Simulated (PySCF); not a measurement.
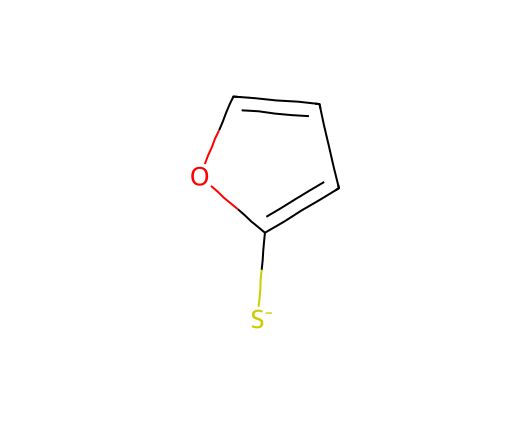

The species has charge −1 and is a spin singlet. The geometry was computed by an optimisation with GFN2-xTB. No frequency run is at hand to confirm it as a minimum. Properties computed with PBE0/def2-SVPD, gas phase (PySCF 2.14.0).

Predict the main results.

The species is C₄H₃OS⁻ (`[S-]c1ccco1`).
- HOMO energy (Kohn–Sham orbital): −0.23 eV
- mean static polarisability: 90.4 bohr³

Cost: the TDDFT PBE0/def2-SVPD run behind this (9 atoms in its input) took 12 s on one thread (processor not recorded).
